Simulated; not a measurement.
**HfO$_{2}$: density, localisation and related maps**

```
CELL_PARAMETERS angstrom
5.09117 -5.09117 0.00000
0.00000 5.09117 -5.09117
5.45596 5.45596 5.45596
ATOMIC_POSITIONS crystal
Hf 0.66667 0.33333 0.27975
Hf 0.33333 0.66667 0.61309
Hf 0.00000 0.00000 0.94642
Hf 0.67326 0.83663 0.30632
Hf 0.33993 0.16996 0.63965
Hf 0.00660 0.50330 0.97298
Hf 0.16337 0.83663 0.30632
Hf 0.83004 0.16996 0.63965
Hf 0.49670 0.50330 0.97298
Hf 0.16337 0.32674 0.30632
Hf 0.83004 0.66007 0.63965
Hf 0.49670 0.99340 0.97298
O 0.00000 0.00000 0.24699
O 0.66667 0.33333 0.58032
O 0.33333 0.66667 0.91366
O 0.15004 0.30008 0.02855
O 0.81670 0.63341 0.36188
O 0.48337 0.96674 0.69521
O 0.15004 0.84996 0.02855
O 0.81670 0.18330 0.36188
O 0.48337 0.51663 0.69521
O 0.04495 0.52248 0.19752
O 0.71162 0.85581 0.53086
O 0.37828 0.18914 0.86419
O 0.69992 0.84996 0.02855
O 0.36659 0.18330 0.36188
O 0.03326 0.51663 0.69521
O 0.47752 0.52248 0.19752
O 0.14419 0.85581 0.53086
O 0.81086 0.18914 0.86419
O 0.47752 0.95505 0.19752
O 0.14419 0.28838 0.53086
O 0.81086 0.62172 0.86419
O 0.66667 0.33333 0.06562
O 0.33333 0.66667 0.39896
O 0.00000 0.00000 0.73229
```

Space group R3m; a generated structure, not necessarily the stable one; computed pressure about −14 GPa in this cell.

These are results of DFT PBEsol, scalar-relativistic, plane waves, PAW, not measurements.

Core electrons are frozen (PAW), and the valence fields are smoothed inside the atomic spheres.

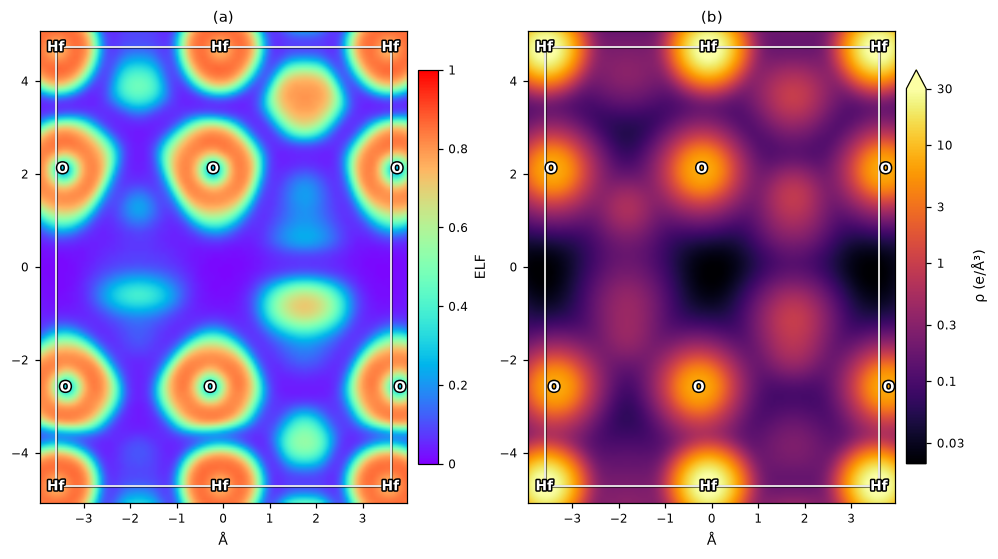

Figure 1. (a) ELF; (b) valence pseudo-density on the (100) plane of the conventional cell.

Interpret the plot.

Answer.
- Atoms in the plane: Hf and O.
- Atoms just off the plane (O, 0.7 Å away) can leave unmarked features too.
- Hf–O (2.14 Å): ρ at the midpoint is about 0.69 e/Å³; the ELF peaks at about 0.85 in the valence shell of O, 0.6 Å from its nucleus, and drops to about 0.20 between the two atoms: no localised pair shows between them.
- Between the atoms the lowest density in this plane is 0.02 e/Å³.
- The features right at Hf lie inside the PAW spheres, where the map follows smoothed inner orbitals and isn't to be read closely.

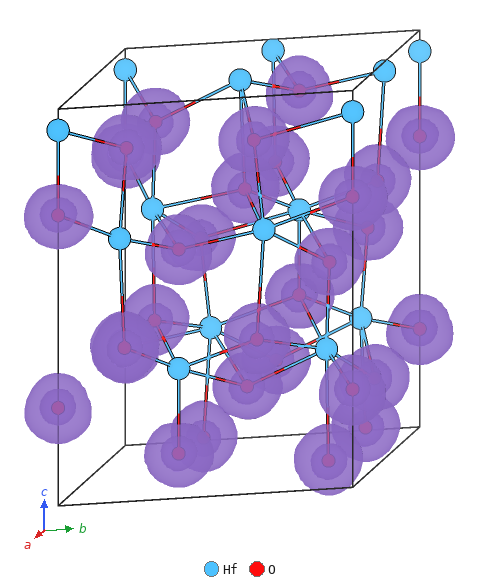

Figure 2. Isosurface of the electron localisation function at 0.75 (purple), seen slightly off an axis. Only the valence region is drawn (cores and ρ < 0.01 e/Å³ removed). Sticks mark near contacts.

Identify the bonds, lone pairs and shells in this picture.

Answer. At this value the surface marks out 24 regions wrapped around O (the valence shell of each), counted in one cell of 36 atoms. Any copies at cell faces, edges or corners count once.


Hf–O (2.02 Å): the ELF peaks at about 0.85 in the valence shell of O, 0.6 Å from its nucleus, and drops to about 0.20 between the two atoms: no shared electron pair shows on this line. Hf–O (2.11 Å): the ELF peaks at about 0.85 in the valence shell of O, 0.6 Å from its nucleus, and drops to about 0.20 between the two atoms: no shared electron pair shows on this line.

Metal or insulator at this level of theory?

Answer. It is gapped, with a Kohn–Sham gap of 4.2 eV on the k-point mesh, an upper bound to the gap of this method.

Timing: the PBEsol relaxation behind this (12 atoms in its input) needed 42 s of wall time on 4 threads of Intel Xeon 6975P-C (Granite Rapids), with a peak memory of 1 GiB. The command was `dft run input.yaml --threads 4 --pin off --max-ram 8192MiB --backend cpu --events-out ev --progress --plain --runs-dir out`. The host was shared, so the time is rough. The program was a development build.
